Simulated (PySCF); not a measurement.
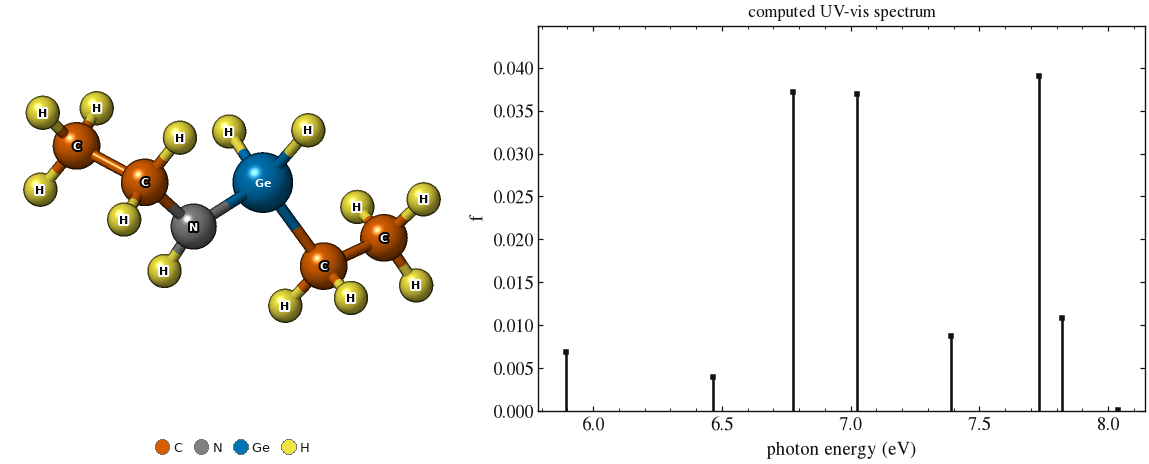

Computed absorption of C₄H₁₃GeN, SMILES CC[NH][GeH2][CH2]C, singlet. Vertical TDDFT excitations, CAM-B3LYP/def2-SVPD, PySCF, at a GFN2-xTB geometry (no frequency check), gas phase. Only the first 8 singlet excitations are included.

Q: Where is the lowest singlet, and is it bright?

A: S1 lies at 5.89 eV (210 nm) with f = 0.007, mixed, the largest part being HOMO → LUMO (41 %); it is weak.

Q: Does any vertical transition fall in the visible?

A: No singlet lies below 3.1 eV (beyond 400 nm), so at this level no vertical transition falls in the visible.

Known limits of this run: states above the negative HOMO energy depend on the basis; the tight-binding geometry is rougher than a DFT one and adds to the error; one conformer of a flexible molecule; core orbitals are frozen in the response.

Time and hardware: the TDDFT CAM-B3LYP/def2-SVPD run behind this (19 atoms in its input) took 70 s of wall time on one thread of Arm Neoverse V2, with a peak memory of 1.1 GiB. The host was shared with other jobs.
